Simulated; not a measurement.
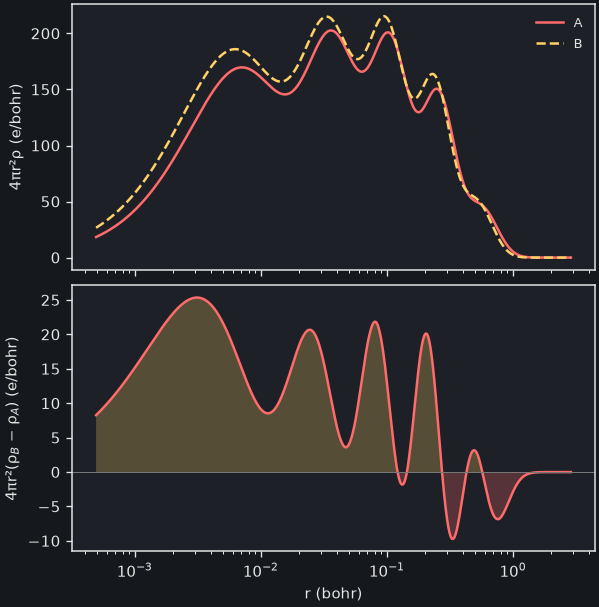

Two nuclei with the same 77 electrons, [Xe] 4f14 5d9 (5d3/2: 4, 5d5/2: 5), were computed: Bh³⁰⁺; No²⁵⁺. Level of theory: Dirac Kohn-Sham, BLYP, spin-unpolarised, spherical densities, point nucleus. Computed with the in-house radial solver.

The plot shows both radial densities and the radial density of run B less that of run A; on the logarithmic r axis, areas aren't charges.

**Which run is A and which is B? Where does the charge move?**

A is No²⁵⁺; B is Bh³⁰⁺. B holds 3.4 electrons more than A where the difference is positive (most at r = 0.0031 bohr) and 3.4 electrons fewer where it is negative (most at r = 0.33 bohr), with no net change. The larger nuclear charge draws every shell in.

Cost: two timed runs behind this took 0.17 s of wall time each, on one thread (processor not recorded).
